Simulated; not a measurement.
# Calculations on SiH5SOCl

**1. Relaxation**

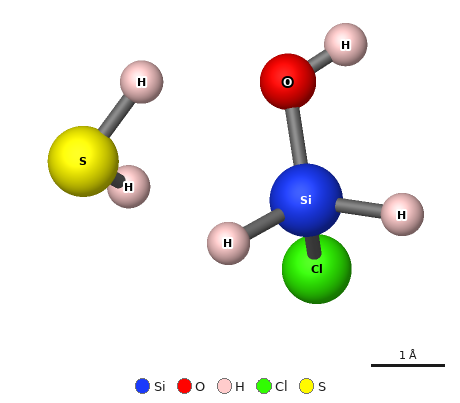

Starting structure of SiH₅SOCl. The picture is a ball-and-stick view, seen at a tilt.

The run was meant to prepare an end point of a later path (reaction) calculation, from a guessed geometry; whether the relaxed structure still is that end point isn't judged here.

Method: RKS PBE0/def2-SVP.

Input file:
```yaml
crystal:
  periodic: [false, false, false]
  atoms:
    - { symbol: Si, position_ang: [-0.150626, -0.111624, 0.025577] }
    - { symbol: O, position_ang: [-0.392718, -0.05294, 1.680217] }
    - { symbol: H, position_ang: [-0.575547, -0.904854, 2.08797] }
    - { symbol: Cl, position_ang: [1.807023, -0.609865, -0.439676] }
    - { symbol: H, position_ang: [-0.510972, 1.177278, -0.591814] }
    - { symbol: H, position_ang: [-0.970465, -1.229253, -0.526911] }
    - { symbol: S, position_ang: [1.483149, 2.539208, 1.314655] }
    - { symbol: H, position_ang: [2.520857, 1.686034, 1.177572] }
    - { symbol: H, position_ang: [0.846398, 1.700815, 2.202611] }
basis:
  gaussian: { orbitals: def2-SVP }
hamiltonian:
  xc: pbe0
relax:
  f_tol: 0.03
  max_steps: 50
```

Launched with:
```bash
dft run input.yaml --threads 2 --pin off --max-ram 3072MiB --backend cpu --events-out ev --progress --plain --runs-dir out
```

What does the optimiser find from here?

Over 8 accepted moves (10 points after the start) the energy falls by 0.085 eV. The largest force component goes from 0.55 to 0.012 eV/Å. The line search rejected the trial steps at points 6, 9 of the run, counted from 0. The atom that moves furthest after the best rigid fit is S7 (0.47 Å). By element the largest moves are S 0.47 Å, H 0.21 Å, Cl 0.17 Å, Si 0.16 Å, O 0.11 Å. Some distances before and after: S7–H9 1.377 → 1.352 Å, Si1–O2 1.673 → 1.660 Å, Si1–H6 1.492 → 1.488 Å, Si1–H5 1.474 → 1.478 Å. Among the angles between lasting bonds that change: O2–Si1–H5 110.4° → 106.7°, O2–Si1–H6 108.2° → 111.1°, Si1–O2–H3 114.6° → 117.3°.

Step by step:

```json
{"step": "0", "E − E(0), eV": "0.0000", "largest force component, eV/Å": "0.5476", "note": ""}
{"step": "1", "E − E(0), eV": "-0.0528", "largest force component, eV/Å": "0.4339", "note": ""}
{"step": "2", "E − E(0), eV": "-0.0644", "largest force component, eV/Å": "0.4033", "note": ""}
{"step": "3", "E − E(0), eV": "-0.0739", "largest force component, eV/Å": "0.2345", "note": ""}
{"step": "4", "E − E(0), eV": "-0.0782", "largest force component, eV/Å": "0.2641", "note": ""}
{"step": "5", "E − E(0), eV": "-0.0809", "largest force component, eV/Å": "0.3266", "note": ""}
{"step": "6", "E − E(0), eV": "-0.0786", "largest force component, eV/Å": "0.3932", "note": "rejected"}
{"step": "7", "E − E(0), eV": "-0.0842", "largest force component, eV/Å": "0.1001", "note": ""}
{"step": "8", "E − E(0), eV": "-0.0843", "largest force component, eV/Å": "0.0404", "note": ""}
{"step": "9", "E − E(0), eV": "-0.0843", "largest force component, eV/Å": "0.0566", "note": "rejected"}
{"step": "10", "E − E(0), eV": "-0.0847", "largest force component, eV/Å": "0.0118", "note": ""}
```

The structure at the end:

```xyz
9

Si   -0.2327   -0.2232   -0.0512
O    -0.4497   -0.0532    1.5858
H    -0.3820   -0.8481    2.1249
Cl    1.7258   -0.7585   -0.4675
H    -0.5188    1.0943   -0.6568
H    -1.0864   -1.3142   -0.5939
S     1.6847    2.7256    1.6960
H     2.5082    1.7883    1.1813
H     0.8080    1.7838    2.1114
```

After the run, drawn alike:

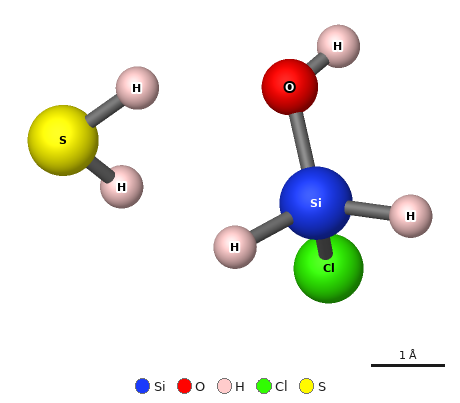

Limits of the set-up: the start holds two separate molecules, 2.2 Å apart at their closest, whose relative position is a soft coordinate and is computed without a dispersion correction.

**2. Relaxation**

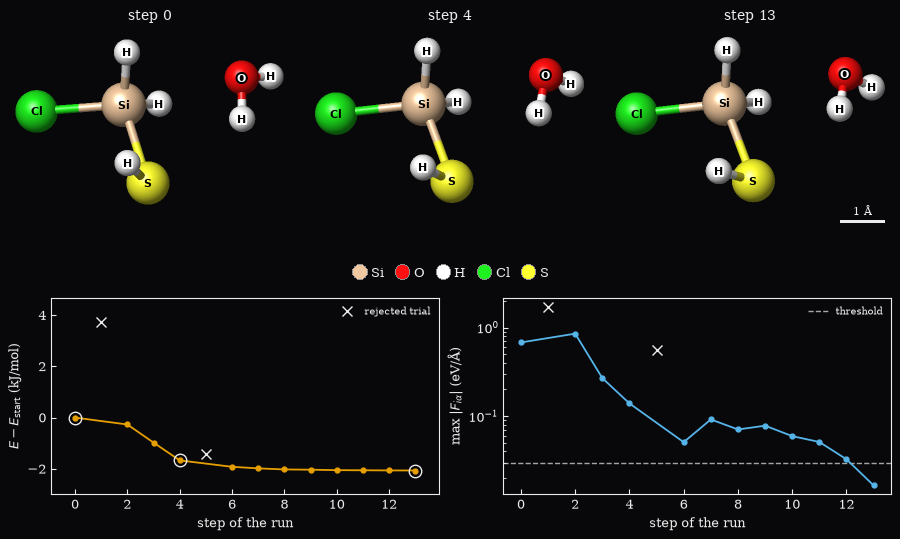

Frames of a relaxation of SiH5SOCl, marked on the history of the run. The picture is a ball-and-stick view, seen from a free direction.

The run was meant to prepare an end point of a later path (reaction) calculation, from a guessed geometry; whether the relaxed structure still is that end point isn't judged here.

Theory: RKS PBE0/def2-SVP.

Input
```yaml
crystal:
  periodic: [false, false, false]
  atoms:
    - { symbol: Si, position_ang: [0.61938, 0.311826, -0.253656] }
    - { symbol: O, position_ang: [-0.588036, -0.047989, 2.337432] }
    - { symbol: H, position_ang: [-1.523242, 0.175644, 2.398355] }
    - { symbol: Cl, position_ang: [1.418013, 0.286494, -2.176349] }
    - { symbol: H, position_ang: [-0.807848, 0.677605, -0.410702] }
    - { symbol: H, position_ang: [0.908891, -1.013657, 0.33338] }
    - { symbol: S, position_ang: [1.555713, 1.885675, 0.890113] }
    - { symbol: H, position_ang: [2.60393, 1.121717, 1.269099] }
    - { symbol: H, position_ang: [-0.129699, 0.797487, 2.542528] }
basis:
  gaussian: { orbitals: def2-SVP }
hamiltonian:
  xc: pbe0
relax:
  f_tol: 0.03
  max_steps: 50
output:
  orbitals: {}
```

Command:
```bash
dft run input.yaml --threads 2 --pin off --max-ram 3072MiB --backend cpu --events-out ev --progress --plain --runs-dir out
```

Question: What happens along the run?

Answer: Over 11 accepted moves (13 points after the start) the energy falls by 2.07 kJ/mol. Largest force component: 0.68 eV/Å at the start, 0.017 eV/Å at the end. The line search rejected the trial steps at points 1, 5 of the run, counted from 0. The largest moves after the best rigid fit, 0.29 Å, are those of H8 and H9. Largest moves by element: H 0.29 Å, O 0.15 Å, S 0.14 Å, Cl 0.12 Å, Si 0.04 Å. Among the contacts that change: O2–H9 0.983 → 0.968 Å. From step 0 to 4: H atoms move most (0.18 Å), energy −1.67 kJ/mol. From step 4 to 13: H8 moves most (0.14 Å), energy −0.40 kJ/mol.

```json
{"step": "0", "E − E(0), kJ/mol": "0.00", "largest force component, eV/Å": "0.6784", "note": ""}
{"step": "1", "E − E(0), kJ/mol": "3.75", "largest force component, eV/Å": "1.7180", "note": "rejected"}
{"step": "2", "E − E(0), kJ/mol": "-0.27", "largest force component, eV/Å": "0.8527", "note": ""}
{"step": "3", "E − E(0), kJ/mol": "-0.98", "largest force component, eV/Å": "0.2687", "note": ""}
{"step": "4", "E − E(0), kJ/mol": "-1.67", "largest force component, eV/Å": "0.1393", "note": ""}
{"step": "5", "E − E(0), kJ/mol": "-1.42", "largest force component, eV/Å": "0.5646", "note": "rejected"}
{"step": "6", "E − E(0), kJ/mol": "-1.92", "largest force component, eV/Å": "0.0509", "note": ""}
{"step": "7", "E − E(0), kJ/mol": "-1.98", "largest force component, eV/Å": "0.0919", "note": ""}
{"step": "8", "E − E(0), kJ/mol": "-2.02", "largest force component, eV/Å": "0.0708", "note": ""}
{"step": "9", "E − E(0), kJ/mol": "-2.03", "largest force component, eV/Å": "0.0781", "note": ""}
{"step": "10", "E − E(0), kJ/mol": "-2.05", "largest force component, eV/Å": "0.0595", "note": ""}
{"step": "11", "E − E(0), kJ/mol": "-2.06", "largest force component, eV/Å": "0.0511", "note": ""}
{"step": "12", "E − E(0), kJ/mol": "-2.06", "largest force component, eV/Å": "0.0326", "note": ""}
{"step": "13", "E − E(0), kJ/mol": "-2.07", "largest force component, eV/Å": "0.0166", "note": ""}
```

Limits of the set-up: the start holds two separate molecules, 2.6 Å apart at their closest, whose relative position is a soft coordinate and is computed without a dispersion correction.

**3. Path**

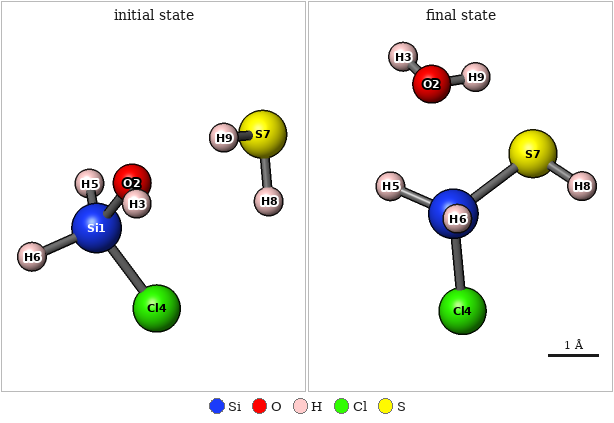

The two relaxed end points of a path for SiH$_{5}$SOCl, made up at the start of SiH3OCl and H$_{2}$S. Style: ball-and-stick. Shown from a free direction.

These are results of an electronic-structure code, RKS PBE0/def2-SVP, not measurements.

Run with 5 movable images; climbing image; force threshold 0.05 eV/Å; iteration limit 60.

Start:
```xyz
9

Si   -0.2332   -0.2238   -0.0503
O    -0.4494   -0.0523    1.5867
H    -0.3817   -0.8467    2.1265
Cl    1.7251   -0.7599   -0.4669
H    -0.5193    1.0932   -0.6569
H    -1.0874   -1.3151   -0.5916
S     1.6855    2.7262    1.6934
H     2.5086    1.7882    1.1792
H     0.8088    1.7850    2.1101
```

End:
```xyz
9

Si    0.6108    0.2213   -0.2152
O    -0.7752    0.0661    2.3524
H    -1.5441    0.6475    2.3520
Cl    1.5315    0.0926   -2.0746
H    -0.7867    0.6527   -0.4478
H     0.7864   -1.1045    0.4183
S     1.5459    1.7973    0.9236
H     2.7345    1.1642    1.0339
H    -0.0461    0.6577    2.5877
```

Q: What barrier does the band find between them, and by what path?

A: Forward barrier 1.30 eV, backward barrier 1.04 eV, with image 3 at the top; the reaction energy is +0.26 eV. Breaking: S7–H9 (1.35 → 1.76 at the top → 2.57 Å), Si1–O2 (1.66 → 1.84 at the top → 2.92 Å). Forming: O2–H9 (2.29 → 1.11 at the top → 0.97 Å), Si1–S7 (3.93 → 2.51 at the top → 2.16 Å). The band converged in 23 iterations, with a climbing image at the top.

Energies of the converged images:

```json
{"image": "0", "path (Å)": "0.00", "E (eV)": "0.000"}
{"image": "1", "path (Å)": "0.68", "E (eV)": "0.083"}
{"image": "2", "path (Å)": "1.36", "E (eV)": "0.515"}
{"image": "3", "path (Å)": "2.05", "E (eV)": "1.297"}
{"image": "4", "path (Å)": "3.46", "E (eV)": "0.642"}
{"image": "5", "path (Å)": "4.86", "E (eV)": "0.347"}
{"image": "6", "path (Å)": "6.27", "E (eV)": "0.256"}
```

The geometry at the top of the path:

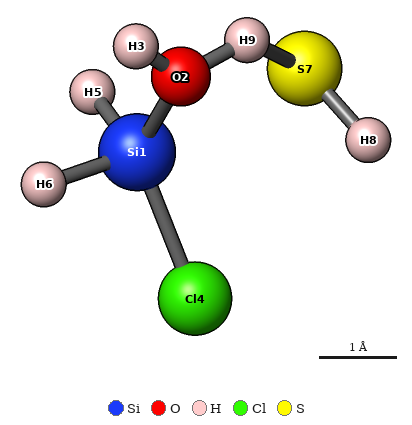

Limits of the set-up: the start holds two separate molecules, 2.3 Å apart at their closest, whose relative position is a soft coordinate and is computed without a dispersion correction.

Wall-clock times: PBE0/def2-SVP relaxation (2 runs, 9 atoms), 22 to 29 s each; PBE0/def2-SVP vibrational analysis, 67 s; PBE0/def2-SVP path search (9 atoms), 3.3 min. They ran on 2 threads of Arm Neoverse V2. The times give a sense of scale, and aren't a controlled comparison. The hosts were shared, so the times are rough. The program was a development build.
